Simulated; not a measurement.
```sh
dft run in.yaml --threads 2 --pin off --events-out ev --progress --plain --max-ram 4352MiB
```

```yaml
crystal:
  periodic: [false, false, false]
  atoms:
    - {symbol: B, position_ang: [0.007080, 2.096662, -1.024437]}
    - {symbol: C, position_ang: [0.151161, 0.645565, -0.908642]}
    - {symbol: N, position_ang: [0.605636, -0.411287, -0.368991]}
    - {symbol: C, position_ang: [0.029897, -1.102680, 0.780796]}
    - {symbol: H, position_ang: [1.451860, -0.850266, -0.735358]}
    - {symbol: H, position_ang: [-0.214776, -2.132310, 0.509724]}
    - {symbol: H, position_ang: [-0.866901, -0.566394, 1.079968]}
    - {symbol: H, position_ang: [0.753104, -1.113115, 1.599558]}
basis:
  gaussian: {orbitals: def2-TZVPP}
hamiltonian: {xc: {name: wB97M-V}}
```

Work out the structure from the coordinates.

The molecule is C₂H₄BN. The point group is C1. Coordination: 1 C bent; 1 N trigonal planar; 1 C tetrahedral.

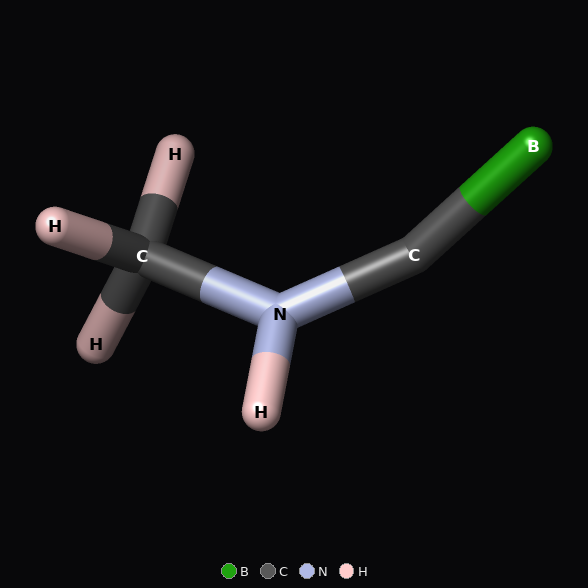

Cost: a run of the wB97M-V/def2-TZVPP calculation behind this (8 atoms in its input) needed 9 s on 2 threads of Arm Neoverse V1. The host was shared, and the program was a development build.
